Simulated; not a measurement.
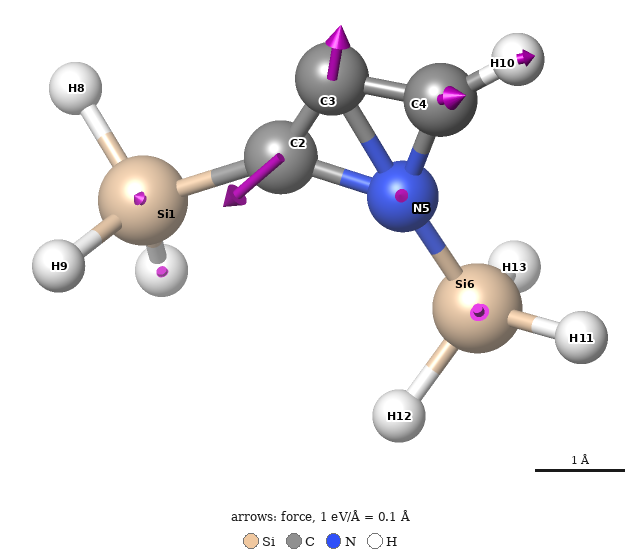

Starting geometry of C3H7NSi2 with the computed forces as purple arrows. A ball-and-stick model, seen at a tilt.

The run was meant to prepare an end point of a later path (hydrogen shift) calculation, from a guessed geometry; whether the relaxed structure still is that end point isn't judged here.

All numbers below come from RKS PBE0/def2-SVP.

Input file:
```yaml
crystal:
  periodic: [false, false, false]
  atoms:
    - { symbol: Si, position_ang: [-1.305, 0.8556, 1.6226] }
    - { symbol: C, position_ang: [-0.3915, 0.8422, 0.0506] }
    - { symbol: C, position_ang: [-0.2227, 1.4182, -1.0302] }
    - { symbol: C, position_ang: [0.6187, 0.8671, -1.8262] }
    - { symbol: "N", position_ang: [0.5002, -0.0151, -0.7077] }
    - { symbol: Si, position_ang: [1.0712, -1.5661, -0.442] }
    - { symbol: H, position_ang: [-1.6065, -0.4716, 2.108] }
    - { symbol: H, position_ang: [-2.6195, 1.6029, 1.4124] }
    - { symbol: H, position_ang: [-0.6071, 1.6351, 2.7217] }
    - { symbol: H, position_ang: [0.9291, 0.8545, -2.8132] }
    - { symbol: H, position_ang: [2.3117, -1.7737, -1.1957] }
    - { symbol: H, position_ang: [1.3516, -1.7645, 1.0249] }
    - { symbol: H, position_ang: [-0.0099, -2.5193, -0.9104] }
basis:
  gaussian: { orbitals: def2-SVP }
hamiltonian:
  xc: pbe0
relax:
  f_tol: 0.02
  max_steps: 50
```

Launched with:
```bash
dft run input.yaml --threads 2 --pin off --max-ram 3072MiB --backend cpu --events-out ev --progress --plain --runs-dir out
```

What follows when this structure is relaxed?

It isn't relaxed: the largest force vector, on C2, is 9.88 eV/Å. The final displacements have little in common with the starting forces (cosine between the two patterns 0.05). The energy falls by 49.9 kcal/mol in 20 accepted moves (21 points after the start). The largest force component goes from 9.1 to 0.014 eV/Å. The line search rejected the trial step at point 9 of the run, counted from 0. The largest move after the best rigid fit is that of H7, 0.68 Å. By element the largest moves are H 0.68 Å, C 0.60 Å, N 0.48 Å, Si 0.15 Å. Some distances before and after: N5–Si6 1.674 → 1.819 Å, C2–C3 1.236 → 1.371 Å, C3–C4 1.283 → 1.402 Å, C4–H10 1.035 → 1.096 Å. Bond angles that change, for instance: C3–N5–Si6 173.2° → 118.1°, N5–C4–H10 139.8° → 119.8°, C2–N5–Si6 132.4° → 113.8°.

Timing: the PBE0/def2-SVP relaxation behind this (13 atoms in its input) took 1.7 min (wall time) on 2 threads of Arm Neoverse V1. The host was shared, so the time is rough. The program was a development build.
